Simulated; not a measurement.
# Simulated STM of Pd(110)-(1x2)-Cl, hollow site, part 2 of 3

Wanted: filled- and empty-state images of Pd(110)-(1x2)-Cl, hollow site.

Plane-wave DFT, PBE-D3(BJ), built-in PAW (the session's first sound run).

So far, work function, upper face (eV): step 2 (relaxing the slab) 5.21.

### Step 3. Band densities for the images

This step: plane-wave DFT, PBE-D3(BJ), built-in PAW; Tersoff-Hamann images.

In the Tersoff-Hamann model the current follows the density of the states between the Fermi level and the bias, at the tip's place. That density is a faint tail, so the mesh is dense, empty bands are added and converged tightly, and narrow windows give the spectrum.

File input.yaml:

```yaml
crystal:
  lattice:
    - [7.78, 0.0, 0.0]
    - [0.0, 2.7506453788, 0.0]
    - [0.0, 0.0, 23.106176284]
  atoms:
    - { symbol: Pd, position: [0.0, 0.0, 0.3678670108] }
    - { symbol: Pd, position: [0.5, 0.0, 0.3678670108] }
    - { symbol: Pd, position: [0.25, 0.5, 0.4273888751] }
    - { symbol: Pd, position: [0.75, 0.5, 0.4273888751] }
    - { symbol: Pd, position: [-0.0066627579, 0.0, 0.4875197008] }
    - { symbol: Pd, position: [0.5066627579, 0.0, 0.4875197008] }
    - { symbol: Pd, position: [0.25, 0.5, 0.5437145513] }
    - { symbol: Pd, position: [0.75, 0.5, 0.5527409418] }
    - { symbol: Pd, position: [-0.0008807562, 0.0, 0.6083333407] }
    - { symbol: Pd, position: [0.5008807562, 0.0, 0.6083333407] }
    - { symbol: Cl, position: [0.25, 0.5, 0.6593099486] }
kpoints:
  mp_grid: { grid: [8, 22, 1] }
hamiltonian:
  xc: pbe
  dispersion: d3bj
scf:
  occupations: { method: fermi_dirac, width: 0.05 }
  convergence: { dr2_threshold: 1.0e-09 }
  n_extra_bands: 23
efield:
  axis: 3
  dipole_correction: true
  ramp_position: 0.97
  ramp_width: 0.06
output:
  band_densities:
    - { e_range: [-0.2, 0] }
    - { e_range: [-0.7, 0] }
    - { e_range: [-1.5, 0] }
    - { e_range: [0, 0.2] }
    - { e_range: [0, 0.7] }
    - { e_range: [0, 1.5] }
    - { e_range: [-2.0, -1.8] }
    - { e_range: [-1.8, -1.6] }
    - { e_range: [-1.6, -1.4] }
    - { e_range: [-1.4, -1.2] }
    - { e_range: [-1.2, -1.0] }
    - { e_range: [-1.0, -0.8] }
    - { e_range: [-0.8, -0.6] }
    - { e_range: [-0.6, -0.4] }
    - { e_range: [-0.4, -0.2] }
    - { e_range: [0.2, 0.4] }
    - { e_range: [0.4, 0.6] }
    - { e_range: [0.6, 0.8] }
    - { e_range: [0.8, 1.0] }
    - { e_range: [1.0, 1.2] }
    - { e_range: [1.2, 1.4] }
    - { e_range: [1.4, 1.6] }
    - { e_range: [1.6, 1.8] }
    - { e_range: [1.8, 2.0] }
  band_residual_tolerance: 0.0001
  dos: { projected: true, e_range: [-5, 4] }
  write_potential: true
  write_density: true
  volumetric_format: npy
```

On the command line:

```
dft run input.yaml --threads 4 --pin off --max-ram 6144MiB --backend cpu --events-out ev --progress --plain --runs-dir out
```

Numbers of over 12 decimals in the logs are rounded to 6 here.

The program printed:

```text
[...]
Crystal: 11 atoms, lattice volume = 494.473 Å³
Basis set: ecut = 420 eV, 9687 PW (Γ)
Bands: 117, of which v1, the nominal top of the filled ones, is band 94 counted from 1 (93 counted from 0)
Symmetry: 4 space group operations
[...]
k-points: 60 of 176
[...]
SCF iter   1: F=—  HF=-70809.428340 eV  |F-HF|=—  |Δ(HF+E_count)|=         —  Δρ=8.27e-3  dr2=2.48e0  ethr=1.77e-3  p=-0.045 e·Å  D=-1.66e-2 V/Å  ΔV_dip=0.38 eV  dr2_dipole=6.66e-1  V_vac-E_F(+/−)=4.94/4.55 eV  ⟨swp⟩=8.4  Hψ=32462  notcnv=0  defer=385
[...]
SCF iter  15: F=-70809.383254 eV  HF=-70809.383254 eV  |F-HF|=7.42e-10  |Δ(HF+E_count)|=   6.50e-9  Δρ=1.66e-7  dr2=3.52e-10  ethr=1.00e-12  p=-0.049 e·Å  D=-1.81e-2 V/Å  ΔV_dip=0.42 eV  dr2_dipole=2.29e-12  V_vac-E_F(+/−)=5.22/4.80 eV  ⟨swp⟩=21.7  Hψ=32288  notcnv=0
SCF 1 converged in 15 iterations: F = -70809.383254 eV  dr2 = 3.52e-10
[...]
SCF converged after 15 iterations
Free energy (F): -70809.383254 eV
[...]
Internal energy: -70809.180697 eV  (E = F + TS)
E sigma→0 (E₀):  -70809.281975 eV
Entropy (-TS):   -0.202557 eV (-18.414 meV/atom)
Fermi energy:    2.831385 eV
Dipole field:    D = -0.018109 V/Å  (p = -0.049486 e·Å, saw-weighted, corrected)
Work function:   Φ+ = 5.2231 eV   Φ− = 4.8046 eV
[...]
--- Band table (eV; the first three rows and the last of 60) ---
  k-point 0: bands = [... 90 lower, 2.6236, 2.6852, 2.6939, 2.7368, 2.7867, 2.8792, 3.0341, 3.1318, ... 19 higher]
  k-point 1: bands = [... 90 lower, 2.5497, 2.5917, 2.6535, 2.7164, 2.7833, 2.9238, 2.9903, 3.1231, ... 19 higher]
  k-point 2: bands = [... 90 lower, 2.4196, 2.4780, 2.5295, 2.8069, 2.8585, 2.8714, 3.0000, 3.0962, ... 19 higher]
  k-point 59: bands = [... 90 lower, 2.9522, 2.9683, 2.9938, 3.0031, 5.4488, 5.4934, 5.5161, 5.5240, ... 19 higher]
--- Band densities, each state counted as filled ---
  window                                       electrons  max residual (eV)  cut levels
  e_range: [-0.2, 0]                            5.636364             5.3e-6           0
  e_range: [-0.7, 0]                           18.397727             5.3e-6           0
  e_range: [-1.5, 0]                           36.227273             5.3e-6           0
  e_range: [0, 0.2]                             4.045455             1.4e-5           0
  e_range: [0, 0.7]                             5.886364             4.4e-5           0
  e_range: [0, 1.5]                             7.965909             4.8e-5           0
  e_range: [-2, -1.8]                           4.318182             2.6e-6           0
  e_range: [-1.8, -1.6]                         3.613636             2.4e-6           0
  e_range: [-1.6, -1.4]                         4.204545             2.5e-6           0
  e_range: [-1.4, -1.2]                         4.931818             2.5e-6           0
  e_range: [-1.2, -1]                           4.113636             2.5e-6           0
  e_range: [-1, -0.8]                           4.193182             2.7e-6           0
  e_range: [-0.8, -0.6]                         4.375000             2.7e-6           0
  e_range: [-0.6, -0.4]                         4.954545             2.6e-6           0
  e_range: [-0.4, -0.2]                         5.761364             2.7e-6           0
  e_range: [0.2, 0.4]                           0.897727             1.6e-5           0
  e_range: [0.4, 0.6]                           0.579545             4.4e-5           0
  e_range: [0.6, 0.8]                           0.625000             4.2e-5           0
  e_range: [0.8, 1]                             0.522727             4.1e-5           0
  e_range: [1, 1.2]                             0.465909             4.6e-5           0
  e_range: [1.2, 1.4]                           0.579545             4.8e-5           0
  e_range: [1.4, 1.6]                           0.431818             3.2e-5           0
  e_range: [1.6, 1.8]                           0.681818             5.0e-5           0
  e_range: [1.8, 2]                             0.500000             4.1e-5           0
```

Wall time 1.7 min (4 threads of Intel Xeon Platinum 8488C (Sapphire Rapids), shared host); peak memory 3.8 GiB; 6.6 min of CPU time.

In the SCF lines HF is the Harris–Foulkes energy and dr2 the Hartree energy of the density residual, in eV; the loop may stop once dr2 is under the threshold and the program's other checks hold. Hψ counts applications of the Hamiltonian.

This step gave:

- energy at zero smearing: -70809.2820 eV
- work function, upper face: 5.223 eV
- work function, lower face: 4.805 eV
- dipole along the normal: -0.04949 e·Å
- decay constant at -0.2 V: 1.305 Å⁻¹
- decay constant at -0.7 V: 1.319 Å⁻¹
- decay constant at -1.5 V: 1.349 Å⁻¹
- decay constant at +0.2 V: 1.291 Å⁻¹
- decay constant at +0.7 V: 1.212 Å⁻¹
- decay constant at +1.5 V: 1.138 Å⁻¹
- step between the vacuum levels: 0.4184 eV

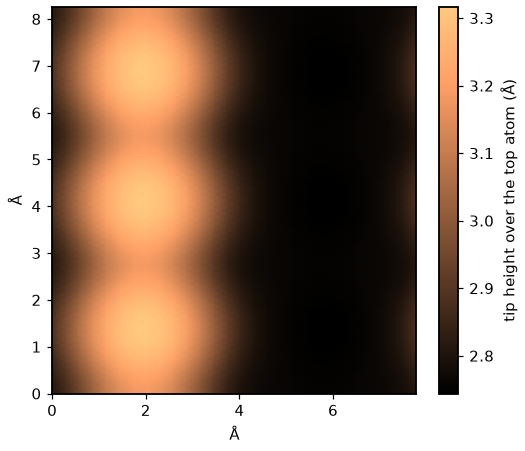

Tip height over the top atom over a1 and a2. Constant current at the density 1.838e-05 e/Å^3, sample bias +0.7 V. The cell is repeated, with its origin at the lower left corner.

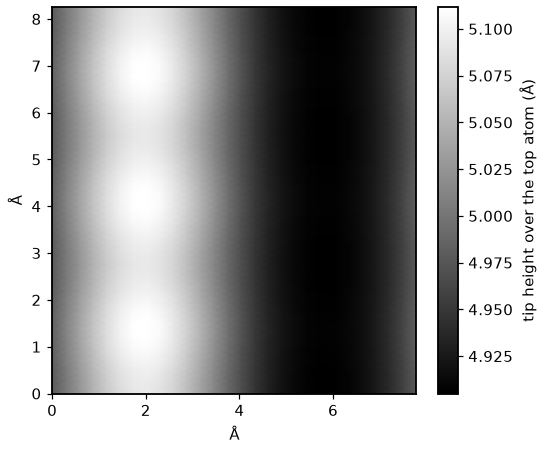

Tip height over the top atom over a1 and a2. Constant current at the density 4.224e-07 e/Å^3, sample bias +1.5 V. The cell is repeated, with its origin at the lower left corner.

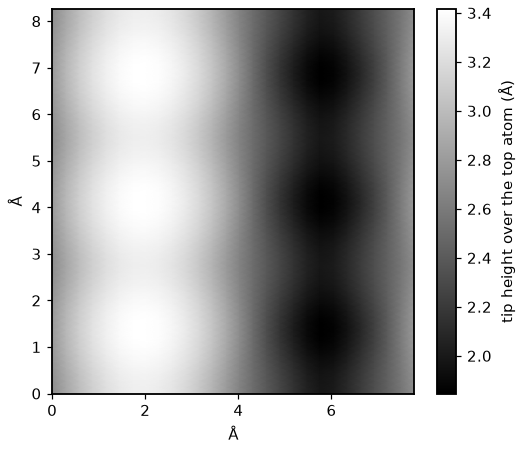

Tip height over the top atom over a1 and a2. Constant current at the density 1.025e-05 e/Å^3, sample bias -0.2 V. The cell is repeated, with its origin at the lower left corner.

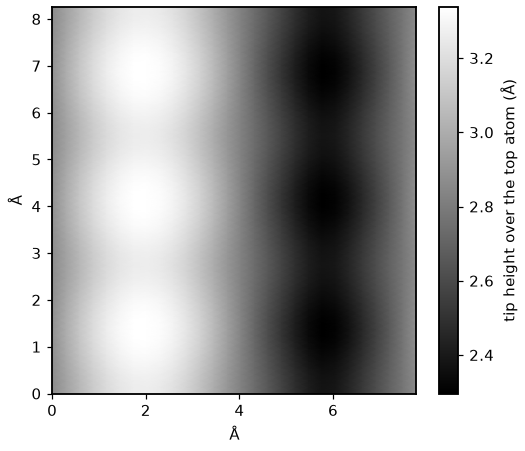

Tip height over the top atom over a1 and a2. Constant current at the density 2.374e-05 e/Å^3, sample bias -0.7 V. The cell is repeated, with its origin at the lower left corner.

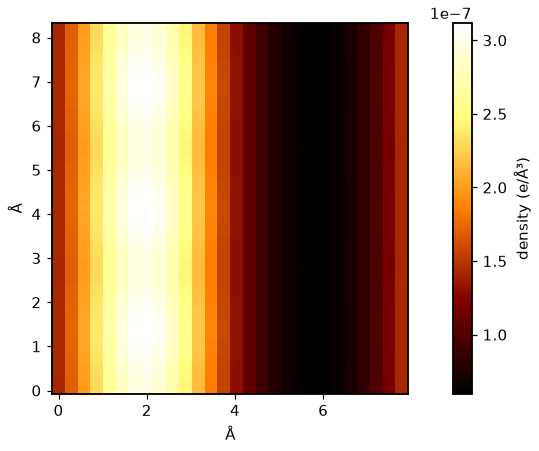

Density over a1 and a2. Constant height 5 Å over the top atom, sample bias -1.5 V. The cell is repeated, with its origin at the lower left corner.

Table of local density of states 4 A over the top atom by energy, zero at the Fermi level; values in e/(Å³ eV):

```
energy (eV)  mean over the cell  over Cl (atom 11)  over Pd (atom 9)
      -1.90              6.6e-7             1.8e-6            4.4e-7
      -1.70              4.9e-7             1.3e-6            3.4e-7
      -1.50              5.4e-7             1.2e-6            4.3e-7
      -1.30              1.1e-6             2.8e-6            7.4e-7
      -1.10              8.0e-7             1.8e-6            5.8e-7
      -0.90              9.2e-7             1.8e-6            6.9e-7
      -0.70              8.3e-7             1.7e-6            6.5e-7
      -0.50              2.1e-6             3.6e-6            1.9e-6
      -0.30              2.1e-6             3.8e-6            2.0e-6
      -0.10              3.7e-6             9.8e-6            2.6e-6
       0.10              2.2e-6             6.0e-6            1.5e-6
       0.30              1.6e-6             4.2e-6            9.7e-7
       0.50              2.3e-6             2.5e-6            2.1e-6
       0.70              3.6e-6             3.2e-6            3.5e-6
       0.90              2.1e-6             2.3e-6            2.1e-6
       1.10              2.4e-6             2.9e-6            2.3e-6
       1.30              4.6e-6             7.2e-6            4.5e-6
       1.50              2.1e-6             2.8e-6            2.0e-6
       1.70              5.4e-6             9.6e-6            5.0e-6
       1.90              6.1e-6             1.2e-5            5.6e-6
```

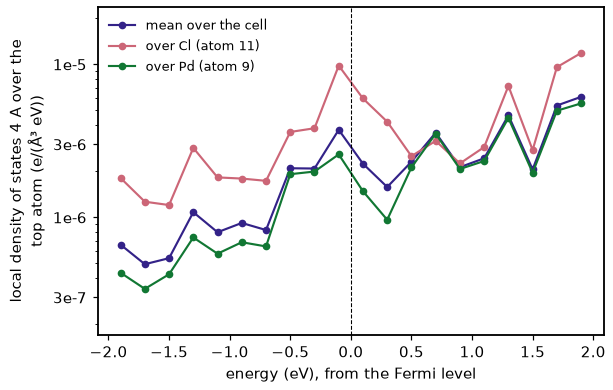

Local density of states 4 A over the top atom, plotted against energy.

States from 0 to 1.5 eV. The planar mean of the window's density by height over the top atom:

```
height over the top atom (Å)  planar mean of the window's density (e/Å³)
                        1.50                                     0.00123
                        1.75                                      6.9e-4
                        2.00                                      3.9e-4
                        2.25                                      2.2e-4
                        2.50                                      1.2e-4
                        2.75                                      7.0e-5
                        3.00                                      4.0e-5
                        3.25                                      2.3e-5
                        3.50                                      1.3e-5
                        3.75                                      7.2e-6
                        4.00                                      4.1e-6
                        4.25                                      2.3e-6
                        4.50                                      1.3e-6
                        4.75                                      7.4e-7
                        5.00                                      4.2e-7
                        5.25                                      2.4e-7
                        5.50                                      1.4e-7
                        5.75                                      8.0e-8
                        6.00                                      4.7e-8
                        6.25                                      2.8e-8
                        6.50                                      1.7e-8
```

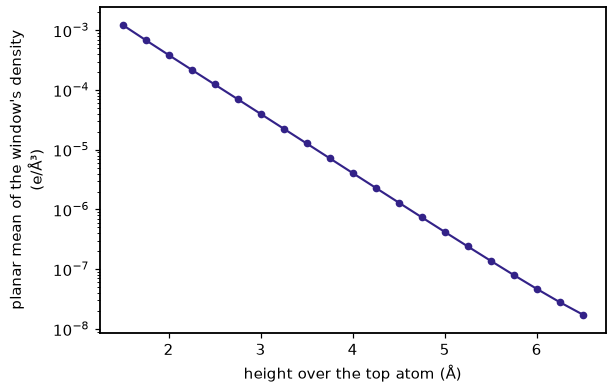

Planar mean of the window's density, plotted against height over the top atom.

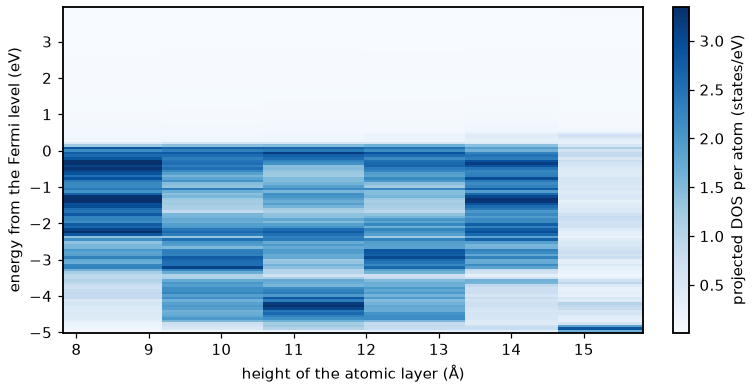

Projected DOS per atom over height of the atomic layer and energy from the Fermi level. Layers: Pd2 Pd2 Pd2 Pd2 Pd2 Cl from below.

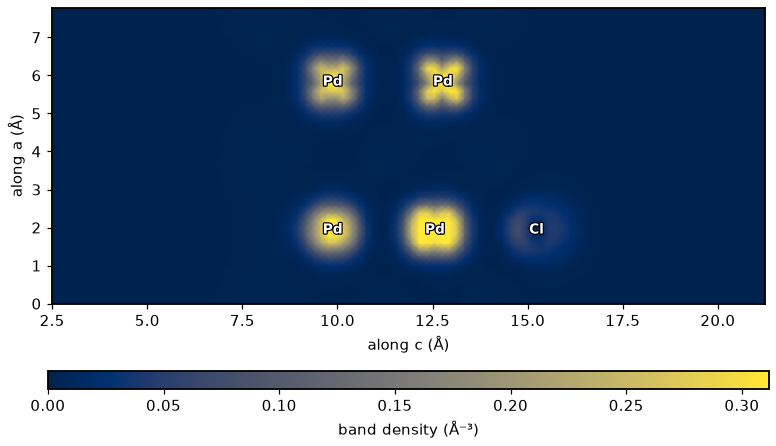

Band density in the ca plane at fractional y = 0.500, with atoms of Pd and Cl within 0.2 Å of it. The far vacuum is left out of the map.

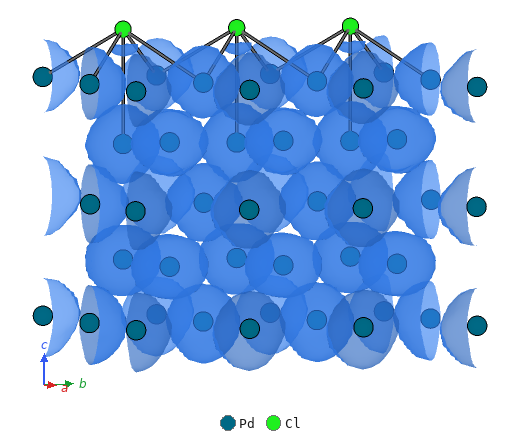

Surface of band density = 0.062 Å⁻³, which holds about 70 % of the integral of its size. 1×3×1 cells are drawn. Bonds to atoms that aren't drawn are left out.

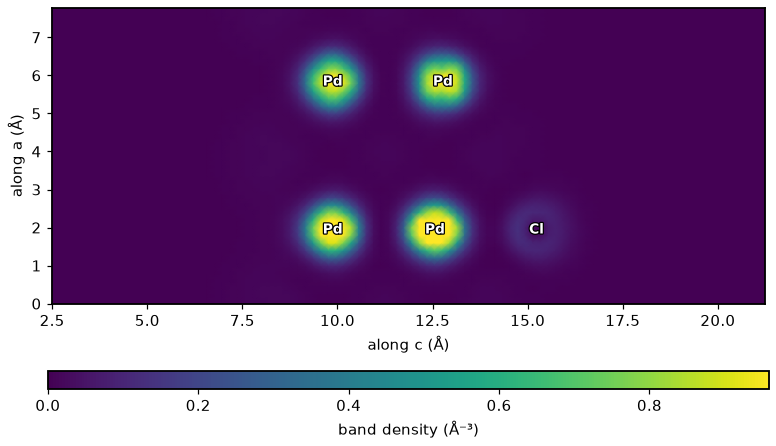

Band density in the ca plane at fractional y = 0.500, with atoms of Pd and Cl within 0.2 Å of it. The far vacuum is left out of the map.

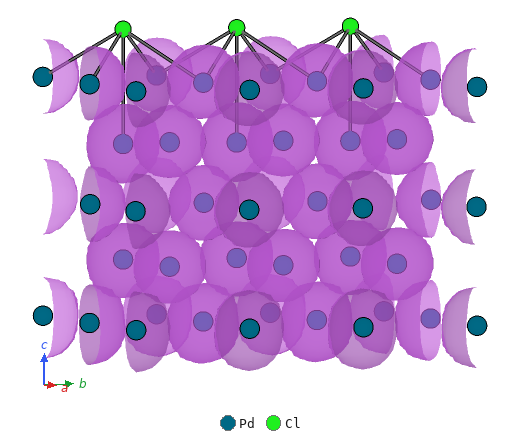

Surface of band density = 0.19 Å⁻³, which holds about 70 % of the integral of its size. 1×3×1 cells are drawn. Bonds to atoms that aren't drawn are left out.

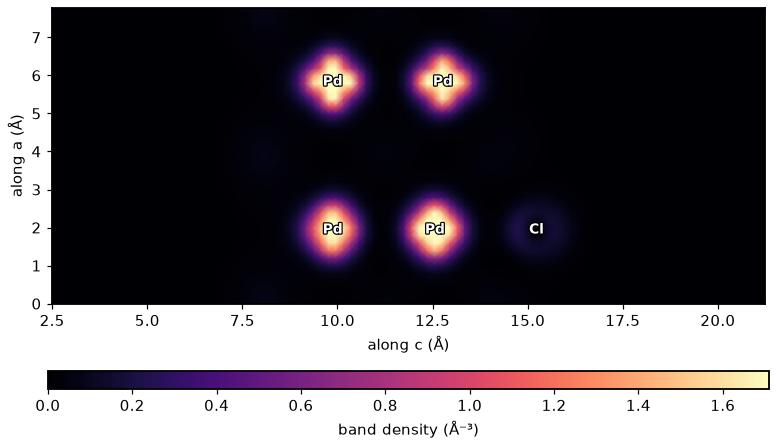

Band density in the ca plane at fractional y = 0.500, with atoms of Pd and Cl within 0.2 Å of it. The far vacuum is left out of the map.

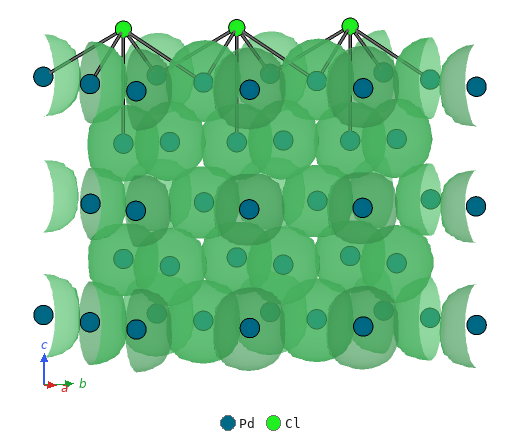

Surface of band density = 0.33 Å⁻³, which holds about 70 % of the integral of its size. 1×3×1 cells are drawn. Bonds to atoms that aren't drawn are left out.

By hand: a state at energy E under a flat barrier decays with κ = 0.512 √(barrier in eV) Å⁻¹. For the window at +0.2 V the mean barrier is 5.22 − (+0.10) = 5.12 eV, so κ = 1.16 Å⁻¹ for states at the zone centre; the fit gives 1.29 Å⁻¹. It is larger, as for states with momentum along the surface, which decay faster.

Over the biases and setpoints the corrugation runs from 0.21 to 1.6 Å.

(Part 2 of 3 ends here.)

[Logs are printed without paths, hosts, clocks, repeated set-up lines and the standing remarks that a program may print on its own settings, such as how far it seeks lower states.]

[Hosts, paths, dates, database ids (printed as entryN), source tags and the programs' standing remarks are cut or masked in the printed files.]
